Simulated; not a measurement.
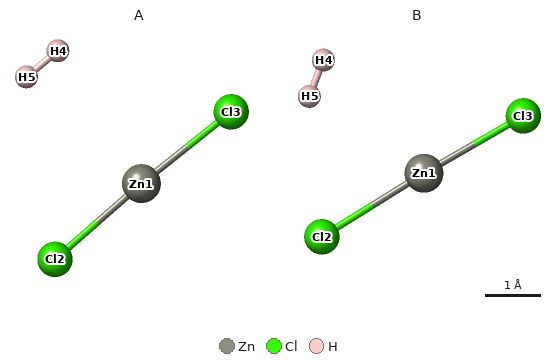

Two geometries of ZnH2Cl2, drawn at one scale. One is the start of a relaxation, the other its converged end. The picture is a ball-and-stick view, seen face on.

Computed with RKS B3LYP-D4/def2-TZVP. (no spin polarisation; force threshold 0.03 eV/Å; at most 50 steps)

Which of the two is the end point?

Structure A is the relaxed one. The run was meant to prepare an end point of a later path (reaction) calculation, from a guessed geometry; whether the relaxed structure still is that end point isn't judged here. The atom that moves furthest after the best rigid fit is Cl2 (0.46 Å). Largest moves by element: Cl 0.46 Å, H 0.37 Å, Zn 0.21 Å. Near-neighbour distances that change, for instance: Zn1–Cl2 2.200 → 2.102 Å, H4–H5 0.711 → 0.747 Å. Over 6 geometry steps the energy falls by 3.64 kcal/mol. The largest force component goes from 1.2 to 0.026 eV/Å.

Limits of the set-up: the start holds two separate molecules, 2.5 Å apart at their closest, whose relative position is a soft coordinate.

Run time: the B3LYP-D4/def2-TZVP relaxation behind this (5 atoms in its input) needed 12 s on 4 threads of Arm Neoverse V2, with a peak memory of 0.35 GiB. The host was shared with other jobs. The program was a development build.
